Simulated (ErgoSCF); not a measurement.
# [NH3]+ (SMILES [NH3+]) at UB3LYP/MIDI

What is the energy change on altering one bond length of [NH3]+ at UB3LYP/MIDI? 

The results are computed with ErgoSCF 3.8.

8 further runs of the same task are left out: 3 that didn't finish, 5 set aside as unsound or not needed.

### Step 1. The molecule

[NH3]+ has 4 atoms, charge +1, and is taken as a doublet. SMILES: `[NH3+]`. The coordinates come from a GFN2-xTB relaxation.

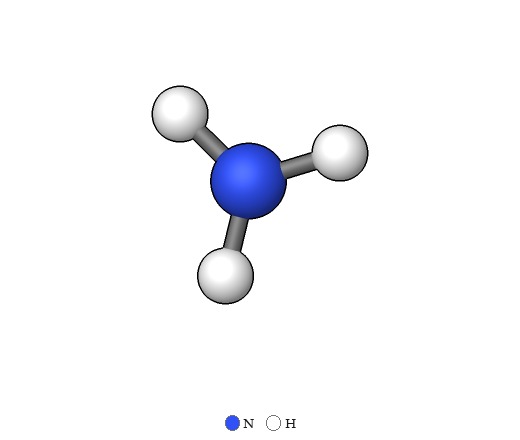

The structure, seen from a chosen angle (nitrogen blue, hydrogen white).

### Step 2. A single-point energy at UB3LYP/MIDI

File run.inp:

```
set_nthreads(1)
molecule_inline
N  0.00026456 -0.00154958 -0.00062361
H  0.96508313 -0.45117211 1.62384166
H  -1.88114677 -0.45262720 -0.16971630
H  0.91579907 0.90532999 -1.45350175
EOF
charge = 1
tmpdir = "."
spin_polarization = 1
scf.max_number_of_iterations = 100
scf.output_mulliken_pop = 1
basis = "MIDI"
scf.convergence_threshold = 1e-06
run "B3LYP-G"
```

The run is started by

```bash
$ ergo < run.inp
```

Standard output:

```text
[...]
INDF Weighted mixed functional:
[...]
INSC Energy   1 =        -31.56688288984
[...]
INDE PURIFICATION CONVERGED after 19 iterations
[...]
INDE PURIFICATION CONVERGED after 33 iterations
[...]
INDE PURIFICATION CONVERGED after 25 iterations
[...]
INDE E(LUMO) - E(HOMO) <=          0.43350456264 =         11.79626014979 eV
[...]
INSC Energy   9 =        -55.85974006494  ( diff     -0.000000003635478 )
[...]
RESC CONVERGED after   9 iterations.
RESC FINAL ENERGY:        -55.85974006494
RESC FINAL <S2> =          0.75314941984
[...]
INSC SCF: dipole_moment_x [atomic units] =      -0.00016223
INSC SCF: dipole_moment_y [atomic units] =       0.00066731
INSC SCF: dipole_moment_z [atomic units] =       0.00030398
[...]
```

Wall time 2.3 s (1 thread of Intel Xeon at 2.50GHz (Skylake/Cascade Lake), shared host); peak memory 0.27 GiB.

### Step 3. The distorted shape at the same level

File job.ego:

```
set_nthreads("env")
molecule_inline
N      0.04603751     0.04379062    -0.07326090
H      1.01085608    -0.40583191     1.55120437
H     -1.83537382    -0.40728700    -0.24235360
H      0.91579907     0.90532999    -1.45350175
EOF
basis = "MIDI"
scf.output_mulliken_pop = 1
scf.convergence_threshold = 1e-06
charge = 1
scf.max_number_of_iterations = 100
tmpdir = "."
spin_polarization = 1
run "B3LYP-G"
```

The run is started by

```bash
$ ergo job.ego
```

Standard output:

```text
[...]
INDF Weighted mixed functional:
[...]
INSC Energy   1 =        -31.58221184271
[...]
INDE PURIFICATION CONVERGED after 19 iterations
[...]
INDE PURIFICATION CONVERGED after 32 iterations
[...]
INDE PURIFICATION CONVERGED after 25 iterations
[...]
INDE E(LUMO) - E(HOMO) <=          0.43497138070 =         11.83617430263 eV
[...]
INSC Energy  10 =        -55.85634175428  ( diff     -0.000000000074223 )
[...]
RESC CONVERGED after  10 iterations.
RESC FINAL ENERGY:        -55.85634175428
RESC FINAL <S2> =          0.75297870797
[...]
INSC SCF: dipole_moment_x [atomic units] =       0.02392758
INSC SCF: dipole_moment_y [atomic units] =       0.02452051
INSC SCF: dipole_moment_z [atomic units] =      -0.03792549
[...]
```

Run time: 2.3 s. Hardware: 1 thread of Intel Xeon at 2.50GHz (Skylake/Cascade Lake), shared host; peak memory 0.27 GiB.

### Step 4. Outcome

At UB3LYP/MIDI:

| quantity | value |
| --- | --- |
| first shape: total energy | -55.85974 Eh |
| first shape: ⟨S²⟩ | 0.753 |
| distorted shape: total energy | -55.85634 Eh |
| distorted shape: ⟨S²⟩ | 0.753 |
| energy change with the N1–H4 bond shortened from 1.028 to 0.976 Å | 0.092 eV |

**Reading.** With the N1–H4 bond shortened from 1.028 to 0.976 Å the energy rises by 0.09 eV (8.9 kJ/mol). The first shape isn't relaxed at this level, so the change isn't measured from a minimum. Mulliken charges (first shape) run from -0.30 on N1 to +0.43 on H3; they depend strongly on the basis. Mulliken charges (distorted shape) run from -0.28 on N1 to +0.43 on H3; they depend strongly on the basis.
